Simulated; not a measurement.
## BH₅S: single-point calculation

BH₅S, computed with BCCD(T)/x2c-TZVPall, RHF, sfX2C.

The geometry comes from this level: PBE0-D4/def2-TZVP.

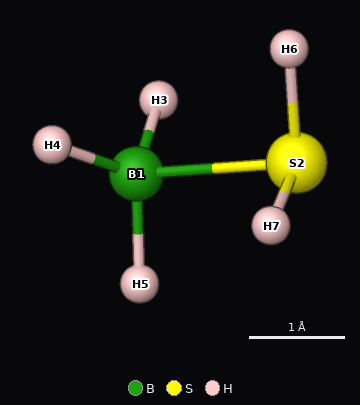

Fig. 1: The structure (ball-and-stick view, seen at a tilt; atoms are numbered from 1 in the order of the input).

### Input
```yaml
crystal:
  periodic: [false, false, false]
  atoms:
    - {symbol: B, position_ang: [-0.525600, -0.461500, -0.504300]}
    - {symbol: S, position_ang: [0.568600, 0.977600, 0.290900]}
    - {symbol: H, position_ang: [-1.623200, 0.036400, -0.431500]}
    - {symbol: H, position_ang: [-0.344400, -1.447600, 0.159700]}
    - {symbol: H, position_ang: [-0.075400, -0.482100, -1.624500]}
    - {symbol: H, position_ang: [0.286000, 0.903800, 1.604900]}
    - {symbol: H, position_ang: [1.775400, 0.405500, 0.458900]}
basis:
  gaussian:
    orbitals: x2c-TZVPall.json
    fitting:
      mean_field: def2-universal-jfit.json
      correlation: def2-TZVP-rifit.json
correlation:
  method: bccd_t
  electrons: outside_noble_gas
output:
  orbitals: {seedname: orbitals}
```

Machine: 1 thread of Intel Xeon @ 2.50GHz (Skylake/Cascade Lake), 128 GiB of memory available, shared host.

Launch command:
```bash
dft run run.yaml --threads 1 --pin off --max-ram 2610MiB --events-out events.jsonl --progress --plain --runs-dir runs
```

### What the program printed
```
Functional definition: HF
  name "HF"
  exchange = exact_x
  correlation = 0
155 factors; integrals over basis functions are off by at most 5.7e0 eV
264 factors; integrals over basis functions are off by at most 2.4e-1 eV
mean field evaluation 1: about -11534.1415 eV, gradient 2.5e1 eV
mean field evaluation 2: about -11535.8982 eV, gradient 8.6e0 eV
mean field evaluation 4: about -11536.1317 eV, gradient 4.7e-1 eV
mean field evaluation 8: about -11534.1426 eV, gradient 2.5e1 eV
mean field -11536.13396767 eV, -423.9451038394 hartree, gradient 1.1e-6 eV, S^2 0.000000; 0 other end points of the search recorded, 0 dependent functions left out
6 core orbitals not correlated: weight in the atoms' cores, before any rotation towards them, 1.000 or more for the frozen orbitals, at most 0.000 for the correlated occupied ones
reference -11536.13396767 eV, -423.9451038394 hartree; 7, 7 occupied and 85, 85 virtual orbitals, 264 factors
second order -8.40873713 eV of doubles, -0.00000000 eV of singles
cycle   1  -9.29134265 eV  change   -8.8e-1 eV  update   6.9e-2
cycle   2  -9.57720143 eV  change   -2.9e-1 eV  update   2.1e-2
cycle   3  -9.60292936 eV  change   -2.6e-2 eV  update   6.9e-3
cycle   4  -9.59903418 eV  change    3.9e-3 eV  update   2.1e-3
cycle   5  -9.59757930 eV  change    1.5e-3 eV  update   6.1e-4
cycle   6  -9.59733914 eV  change    2.4e-4 eV  update   2.0e-4
cycle   7  -9.59734426 eV  change   -5.1e-6 eV  update   6.2e-5
cycle   8  -9.59735542 eV  change   -1.1e-5 eV  update   2.2e-5
cycle   9  -9.59735396 eV  change    1.5e-6 eV  update   7.2e-6
perturbative correction -0.35632248 eV, -0.0130946096 hartree
Total energy: -11546.08764411 eV, -424.3108947017 hartree
Relativity: scalar
```

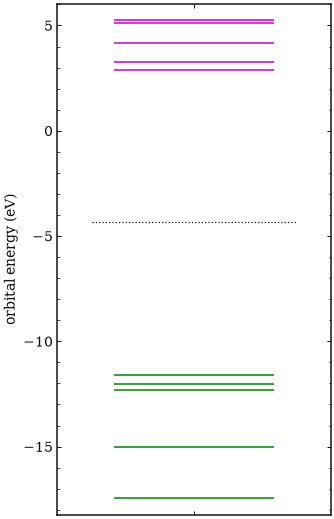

Fig. 2: Orbital energies near the frontier (SCF reference); the dotted line parts filled from empty levels, and levels within 0.02 eV of each other stand side by side. Highest filled −11.61 eV, lowest empty 2.90 eV, 14.51 eV apart.

### Key numbers

| quantity | value |
| --- | --- |
| outcome | converged |
| total energy | −424.310895 hartree |
| SCF energy | −423.945104 hartree |
| MP2 energy | −424.254119 hartree |
| correlation energy | −0.365791 hartree |
| (T) correction | −0.013095 hartree |
| basis functions | 98 |
| T1 diagnostic | 0.011 |
| SCF solution under orbital rotations | stable |
| HOMO of the SCF reference | −11.61 eV |
| LUMO of the SCF reference | 2.90 eV |
| wall time | 3.9 s |
| peak memory | 0.3 GiB |
